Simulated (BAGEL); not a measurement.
**C5H11N (piperidine): RI-MP2/6-31G(d) (density fitting with cc-pvqz-jkfit, spherical functions)**

Aim: the energy change on altering one bond length of C5H11N (piperidine) at RI-MP2/6-31G* (density fitting with cc-pvqz-jkfit, spherical functions), from 2 runs. 

The results are computed with BAGEL 1.2.2.

2 further runs of the same task are left out: 2 set aside as unsound or not needed. Runs told in other sessions of the task aren't counted.

## 1. The molecule

C5H11N has 17 atoms, charge 0, and is taken as a singlet. SMILES: `C1CCNCC1`. The coordinates come from a PBE0-D4/def2-TZVP relaxation. This is one conformer, not always the lowest.

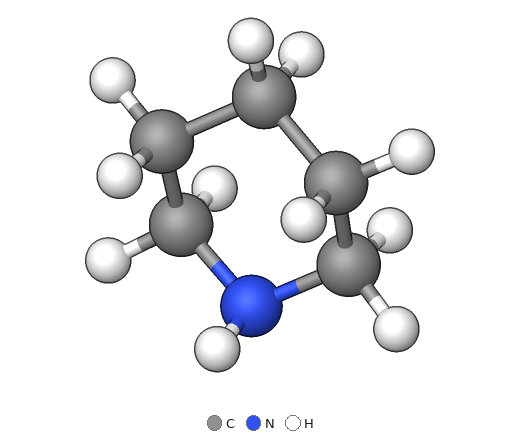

Viewed from a chosen angle; carbon grey, nitrogen blue, hydrogen white.

## 2. A single-point energy at RI-MP2/6-31G(d) (density fitting with cc-pvqz-jkfit, spherical functions)

Input file calc.json:

```json
{ "bagel" : [

{
  "title" : "molecule",
  "basis" : "6-31gs.json",
  "df_basis" : "cc-pvqz-jkfit",
  "angstrom" : true,
  "geometry" : [
    { "atom" : "C", "xyz" : [   -0.190750,   -0.176300,    1.321270 ] },
    { "atom" : "C", "xyz" : [    1.169220,   -0.390370,    0.669850 ] },
    { "atom" : "C", "xyz" : [    1.005110,   -0.783020,   -0.794540 ] },
    { "atom" : "N", "xyz" : [    0.186370,    0.136340,   -1.566050 ] },
    { "atom" : "C", "xyz" : [   -1.105980,    0.371390,   -0.945270 ] },
    { "atom" : "C", "xyz" : [   -1.024620,    0.809280,    0.513210 ] },
    { "atom" : "H", "xyz" : [   -0.075900,    0.168430,    2.352960 ] },
    { "atom" : "H", "xyz" : [   -0.719550,   -1.136930,    1.370390 ] },
    { "atom" : "H", "xyz" : [    1.738960,   -1.157360,    1.204750 ] },
    { "atom" : "H", "xyz" : [    1.753400,    0.536900,    0.729330 ] },
    { "atom" : "H", "xyz" : [    1.978800,   -0.876380,   -1.283390 ] },
    { "atom" : "H", "xyz" : [    0.531520,   -1.771960,   -0.849800 ] },
    { "atom" : "H", "xyz" : [    0.675930,    1.017760,   -1.672120 ] },
    { "atom" : "H", "xyz" : [   -1.650320,    1.108120,   -1.542510 ] },
    { "atom" : "H", "xyz" : [   -1.676560,   -0.564520,   -1.007450 ] },
    { "atom" : "H", "xyz" : [   -2.030410,    0.903850,    0.935610 ] },
    { "atom" : "H", "xyz" : [   -0.565230,    1.804790,    0.563770 ] }
  ]
},
{
  "title" : "hf"
},
{
  "title" : "mp2",
  "ncore" : 6
}

]}
```

The basis set 6-31G* is read from a file made from the Basis Set Exchange's data (not shown).

The run is started by

```bash
$ BAGEL_NUM_THREADS=1 BAGEL calc.json > calc.out
```

The program printed:

```text
* using 1 threads per process

  ===============================================================
  ===============================================================

  *** Geometry ***

  { "atom" : "C", "xyz" : [     -0.360465,     -0.333159,      2.496838 ] },
  { "atom" : "C", "xyz" : [      2.209506,     -0.737692,      1.265833 ] },
  { "atom" : "C", "xyz" : [      1.899383,     -1.479693,     -1.501463 ] },
  { "atom" : "N", "xyz" : [      0.352188,      0.257645,     -2.959406 ] },
  { "atom" : "C", "xyz" : [     -2.089999,      0.701825,     -1.786301 ] },
  { "atom" : "C", "xyz" : [     -1.936251,      1.529318,      0.969826 ] },
  { "atom" : "H", "xyz" : [     -0.143430,      0.318287,      4.446450 ] },
  { "atom" : "H", "xyz" : [     -1.359752,     -2.148486,      2.589662 ] },
  { "atom" : "H", "xyz" : [      3.286158,     -2.187093,      2.276648 ] },
  { "atom" : "H", "xyz" : [      3.313446,      1.014594,      1.378234 ] },
  { "atom" : "H", "xyz" : [      3.739390,     -1.656118,     -2.425256 ] },
  { "atom" : "H", "xyz" : [      1.004427,     -3.348519,     -1.605889 ] },
  { "atom" : "H", "xyz" : [      1.277323,      1.923288,     -3.159849 ] },
  { "atom" : "H", "xyz" : [     -3.118653,      2.094043,     -2.914921 ] },
  { "atom" : "H", "xyz" : [     -3.168239,     -1.066788,     -1.903805 ] },
  { "atom" : "H", "xyz" : [     -3.836919,      1.708029,      1.768047 ] },
  { "atom" : "H", "xyz" : [     -1.068130,      3.410559,      1.065371 ] },

  Number of auxiliary basis functions:     1197

  Since a DF basis is specified, we compute 2- and 3-index integrals:
    o Being stored without compression. Storage requirement is 0.108 GB

  Number of basis functions:      106
  Number of electrons      :       48

    * METHOD: MOLECULE                             4.87

  *** RHF ***

  === Nuclear Repulsion ===
   260.0089049812

      * DIIS with orbital gradients will be used.

  === RHF iteration (6-31gs.json) ===
      0       -249.98437120          0.01512709           0.70
      1       -250.14771913          0.00678677           0.65
      2       -250.18253402          0.00190147           0.65
      3       -250.18541861          0.00020950           0.61
      4       -250.18546481          0.00006924           0.62
      5       -250.18547041          0.00001940           0.64
      6       -250.18547115          0.00000651           0.63
      7       -250.18547126          0.00000192           0.60
      8       -250.18547127          0.00000048           0.62
      9       -250.18547127          0.00000016           0.64
     10       -250.18547127          0.00000006           0.69
     11       -250.18547127          0.00000002           0.67
     12       -250.18547127          0.00000000           0.67
    * SCF iteration converged.

    * Permanent dipole moment:
           (   -0.094350,    -0.230741,    -0.445752) a.u.

    * METHOD: HF                                   9.58

  *** RHF ***

  === Nuclear Repulsion ===
   260.0089049812

      * DIIS with orbital gradients will be used.

  === RHF iteration (6-31gs.json) ===
      0       -250.18547127          0.00000000           0.66
    * SCF iteration converged.

    * Permanent dipole moment:
           (   -0.094350,    -0.230741,    -0.445751) a.u.

  === DF-MP2 calculation ===

    * freezing 6 orbitals
    * 3-index integral transformation done
    * assembly done

      MP2 correlation energy:   -0.8071630271      0.62

      MP2 total energy:       -250.9926342985

    * METHOD: MP2                                  2.02

  ===============================================================
```

Wall time 17 s (1 thread of Intel Xeon Platinum 8259CL at 2.50GHz (Skylake/Cascade Lake), shared host); peak memory 0.35 GiB.

## 3. The distorted shape, same level

Input file input.json:

```json
{ "bagel" : [

{
  "title" : "molecule",
  "basis" : "6-31gs.json",
  "df_basis" : "cc-pvqz-jkfit",
  "angstrom" : "true",
  "geometry" : [
    { "atom" : "C", "xyz" : [      -0.361681,       0.053809,       1.160791 ] },
    { "atom" : "C", "xyz" : [       0.998289,      -0.160261,       0.509371 ] },
    { "atom" : "C", "xyz" : [       0.834179,      -0.552911,      -0.955019 ] },
    { "atom" : "N", "xyz" : [       0.015439,       0.366449,      -1.726529 ] },
    { "atom" : "C", "xyz" : [      -1.276911,       0.601499,      -1.105749 ] },
    { "atom" : "C", "xyz" : [      -1.195551,       1.039389,       0.352731 ] },
    { "atom" : "H", "xyz" : [      -0.246831,       0.398539,       2.192481 ] },
    { "atom" : "H", "xyz" : [      -0.890481,      -0.906821,       1.209911 ] },
    { "atom" : "H", "xyz" : [       1.738960,      -1.157360,       1.204750 ] },
    { "atom" : "H", "xyz" : [       1.582469,       0.767009,       0.568851 ] },
    { "atom" : "H", "xyz" : [       1.807869,      -0.646271,      -1.443869 ] },
    { "atom" : "H", "xyz" : [       0.360589,      -1.541851,      -1.010279 ] },
    { "atom" : "H", "xyz" : [       0.504999,       1.247869,      -1.832599 ] },
    { "atom" : "H", "xyz" : [      -1.821251,       1.338229,      -1.702989 ] },
    { "atom" : "H", "xyz" : [      -1.847491,      -0.334411,      -1.167929 ] },
    { "atom" : "H", "xyz" : [      -2.201341,       1.133959,       0.775131 ] },
    { "atom" : "H", "xyz" : [      -0.736161,       2.034899,       0.403291 ] }
  ]
},

{
  "title" : "hf"
},

{
  "title" : "mp2",
  "ncore" : 6
}

]}
```

The basis set 6-31G* is read from a file made from the Basis Set Exchange's data (not shown).

The run is started by

```bash
$ BAGEL_NUM_THREADS=1 BAGEL input.json > input.out
```

The program printed:

```text
* using 1 threads per process

  ===============================================================
  ===============================================================

  *** Geometry ***

  { "atom" : "C", "xyz" : [     -0.683478,      0.101684,      2.193577 ] },
  { "atom" : "C", "xyz" : [      1.886493,     -0.302849,      0.962572 ] },
  { "atom" : "C", "xyz" : [      1.576370,     -1.044850,     -1.804724 ] },
  { "atom" : "N", "xyz" : [      0.029175,      0.692488,     -3.262667 ] },
  { "atom" : "C", "xyz" : [     -2.413012,      1.136668,     -2.089563 ] },
  { "atom" : "C", "xyz" : [     -2.259264,      1.964161,      0.666565 ] },
  { "atom" : "H", "xyz" : [     -0.466443,      0.753130,      4.143189 ] },
  { "atom" : "H", "xyz" : [     -1.682765,     -1.713643,      2.286400 ] },
  { "atom" : "H", "xyz" : [      3.286158,     -2.187093,      2.276648 ] },
  { "atom" : "H", "xyz" : [      2.990433,      1.449437,      1.074973 ] },
  { "atom" : "H", "xyz" : [      3.416377,     -1.221275,     -2.728517 ] },
  { "atom" : "H", "xyz" : [      0.681414,     -2.913676,     -1.909151 ] },
  { "atom" : "H", "xyz" : [      0.954310,      2.358131,     -3.463110 ] },
  { "atom" : "H", "xyz" : [     -3.441666,      2.528886,     -3.218183 ] },
  { "atom" : "H", "xyz" : [     -3.491252,     -0.631945,     -2.207066 ] },
  { "atom" : "H", "xyz" : [     -4.159932,      2.142872,      1.464785 ] },
  { "atom" : "H", "xyz" : [     -1.391143,      3.845402,      0.762110 ] },

  Number of auxiliary basis functions:     1197

  Since a DF basis is specified, we compute 2- and 3-index integrals:
    o Being stored without compression. Storage requirement is 0.108 GB

  Number of basis functions:      106
  Number of electrons      :       48

    * METHOD: MOLECULE                             4.65

  *** RHF ***

  === Nuclear Repulsion ===
   258.6689410884

      * DIIS with orbital gradients will be used.

  === RHF iteration (6-31gs.json) ===
      0       -249.93986071          0.01516404           0.64
      1       -250.10292234          0.00705645           0.52
      2       -250.14090255          0.00194631           0.60
      3       -250.14400600          0.00020924           0.61
      4       -250.14405640          0.00006419           0.56
      5       -250.14406192          0.00002140           0.52
      6       -250.14406276          0.00000698           0.57
      7       -250.14406288          0.00000201           0.58
      8       -250.14406289          0.00000058           0.43
      9       -250.14406289          0.00000022           0.43
     10       -250.14406289          0.00000008           0.43
     11       -250.14406289          0.00000002           0.43
     12       -250.14406289          0.00000001           0.43
    * SCF iteration converged.

    * Permanent dipole moment:
           (    0.052967,    -0.368031,    -0.335465) a.u.

    * METHOD: HF                                   7.95

  *** RHF ***

  === Nuclear Repulsion ===
   258.6689410884

      * DIIS with orbital gradients will be used.

  === RHF iteration (6-31gs.json) ===
      0       -250.14406289          0.00000000           0.45
    * SCF iteration converged.

    * Permanent dipole moment:
           (    0.052966,    -0.368031,    -0.335465) a.u.

  === DF-MP2 calculation ===

    * freezing 6 orbitals
    * 3-index integral transformation done
    * assembly done

      MP2 correlation energy:   -0.8118548319      0.56

      MP2 total energy:       -250.9559177198

    * METHOD: MP2                                  1.53

  ===============================================================
```

Run time: 14 s. Hardware: 1 thread of Intel Xeon Platinum 8259CL at 2.50GHz (Skylake/Cascade Lake), shared host; peak memory 0.35 GiB.

## 4. What came out

At RI-MP2/6-31G* (density fitting with cc-pvqz-jkfit, spherical functions), 6 core orbitals frozen:

| quantity | value |
| --- | --- |
| first shape: total energy | -250.99263 Eh |
| first shape: correlation energy (6 core orbitals frozen) | -807.2 mEh |
| distorted shape: total energy | -250.95592 Eh |
| distorted shape: correlation energy (6 core orbitals frozen) | -811.9 mEh |
| energy change with the C2–H9 bond stretched from 1.095 to 1.423 Å | 0.999 eV |

With the C2–H9 bond stretched from 1.095 to 1.423 Å the energy rises by 1.00 eV (96.4 kJ/mol). The first shape isn't relaxed at this level, so the change isn't measured from a minimum.
